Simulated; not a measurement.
LaCo$_{2}$: single-point calculation (part 1 of 2)

LaCo$_{2}$ (Fd-3m, 6 atoms in the cell), computed with DFT PBEsol, scalar-relativistic, plane waves, PAW, spin-polarised.

The structure was built on a prototype by a generator; it need not be a known phase. Figures and captions count atoms from 1; the log counts them from 0 in places.

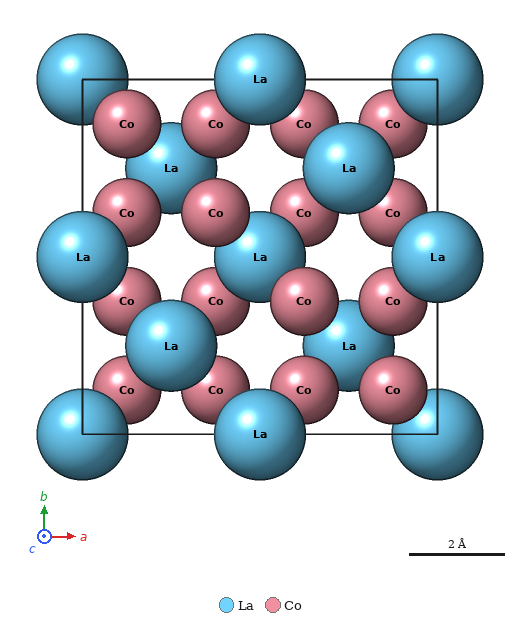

Fig. 1: The structure (spheres-only view of the cell 4 times as large as that of the calculation, set on its symmetry axes, along the c axis). An atom can appear more than once, as a periodic image.

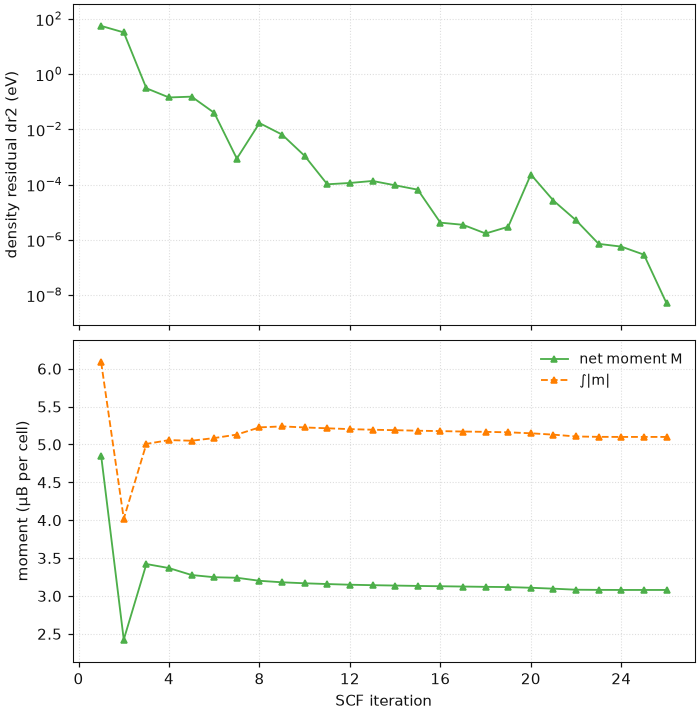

Fig. 2: Convergence of the self-consistent field: density residual dr2 and magnetic moment against the SCF iteration. The residual falls unevenly and jumps up by a factor of two or more 2 times on the way down. The net moment goes from 4.9 to 3.1 μB per cell, with excursions between 2.4 and 4.9 on the way.

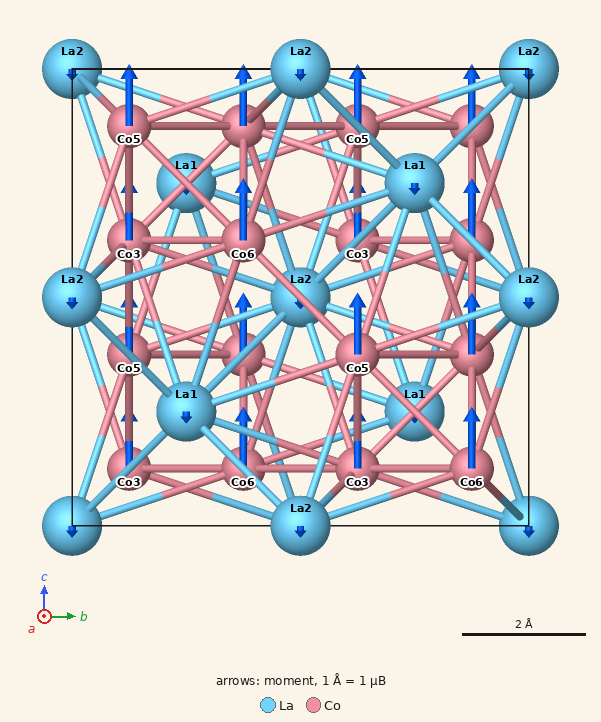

Fig. 3: Magnetic moments of the sites as blue arrows (ball-and-stick view of the cell 4 times as large as that of the calculation, set on its symmetry axes, along the a axis; atoms are numbered from 1 in the order of the input); small moments hardly show. The run is collinear, so the axis drawn is arbitrary. Site moments: all 4 Co atoms (1.02 μB); La1, La2 (−0.20 μB). They are counted near the atoms and needn't add up to the moment of the cell.

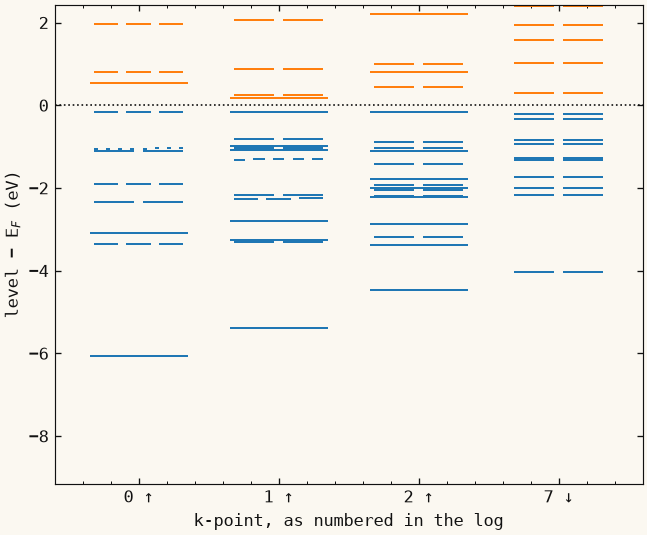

Fig. 4: Kohn–Sham levels near the Fermi level (dotted) at the few k-points that the log prints; levels within 0.02 eV of each other stand side by side. The system is metallic on the full mesh.

The input that produced these results follows, with the program's output.

Input
```yaml
crystal:
  lattice:
    - [0.0, 3.73687644, 3.73687644]
    - [3.73687644, 0.0, 3.73687644]
    - [3.73687644, 3.73687644, 0.0]
  atoms:
    - { symbol: La, position: [0.75, 0.75, 0.75] }
    - { symbol: La, position: [0.5, 0.5, 0.5] }
    - { symbol: Co, position: [0.125, 0.125, 0.125], spin: 1.5 }
    - { symbol: Co, position: [0.625, 0.125, 0.125], spin: 1.5 }
    - { symbol: Co, position: [0.125, 0.625, 0.125], spin: 1.5 }
    - { symbol: Co, position: [0.125, 0.125, 0.625], spin: 1.5 }
basis:
  ecutwfc: 420
kpoints:
  mp_grid: { grid: [4, 4, 4] }
hamiltonian:
  xc: pbesol
scf:
  occupations: { method: gaussian, width: 0.1 }
  lower_state_search: "off"
output:
  forces: true
  stress: true
  eigenvalues: true
  populations: true
magnetization:
  spin_polarized: true
```

Launched with:
```bash
dft run input.yaml --threads 8 --pin off --max-ram 14336MiB --backend cpu --events-out ev --progress --plain --runs-dir out
```

The program's output
```
La: projections on atomic orbitals take those of the free atom [Kr 4d10] 4f0 5s2 5p6 5d1 6s2, of charge +0.00 (hamiltonian.pseudopotentials.projection_atoms); the dataset's partial waves leave at most 1.9e-5 of an orbital's norm unspanned inside its sphere
Engine: dft, aarch64-unknown-linux-gnu
Pseudopotentials: kind: paw
Pseudopotential: La, paw, valence charge 11, recommended cutoff 420 eV (normal), La.paw
Pseudopotential: Co, paw, valence charge 17, recommended cutoff 420 eV (normal), Co.paw
Functional definition: PBEsol
  exchange = pbesol_x
  correlation = pbesol_c
Crystal: 6 atoms, lattice volume = 104.365 Å³
Basis set: ecut = 420 eV, 2085 PW (Γ), exchange–correlation on 72×72×72 points (8 copies of the dense FFT grid, shifted against one another)
Bands: 58, of which v1, the nominal top of the filled ones, is band 45 counted from 1 (44 counted from 0)
Symmetry: 48 space group operations
Space group: Fd-3m (ITA 227), of the structure as read, at distance tolerance 4.7e-5 Å
Magnetic group: BNS 227.128 (UNI 1630), of the structure as read, at distance tolerance 4.7e-5 Å
k-points: 8 of 64
Non-local potential: La, projectors of the file, l = 0: 3, l = 1: 2, l = 2: 2, l = 3: 3
Non-local potential: Co, projectors of the file, l = 0: 3, l = 1: 2, l = 2: 3, l = 3: 1
PAW form: soft (Blöchl's): semilocal exchange-correlation on the pseudo side does not see the compensation charge
PAW frozen core: La, regenerated for the run's functional, and the local potential with it (the file was generated under x = pbe(κ = 0.804, μ = 0.2195149727645171), c = pbe(β = 0.06672455060314922))
PAW frozen core: Co, regenerated for the run's functional, and the local potential with it (the file was generated under x = pbe(κ = 0.804, μ = 0.2195149727645171), c = pbe(β = 0.06672455060314922))
PAW one-centre angular grid: La, 590 points (default); XC on 64 Gauss nodes
PAW one-centre angular grid: Co, 590 points (default); XC on 64 Gauss nodes
Initial density: superposition of atomic densities (chi_scale 0.1, normalization cell, long waves kept (reshape's long-wave potential 0.00 eV rms))
Starting moments: Σ|m| = 6 μB on 4 of 6 sites
Initial wavefunctions: pseudopotential atomic-orbital guess
Functional: x = pbesol(κ = 0.804, μ = 0.12345679012345678), c = pbesol(β = 0.046)
```

The PBEsol single point behind this (6 atoms in its input) took 5.3 s on 8 threads of Arm Neoverse N1, with a peak memory of 0.56 GiB. The host was shared with other jobs. The program was a development build.
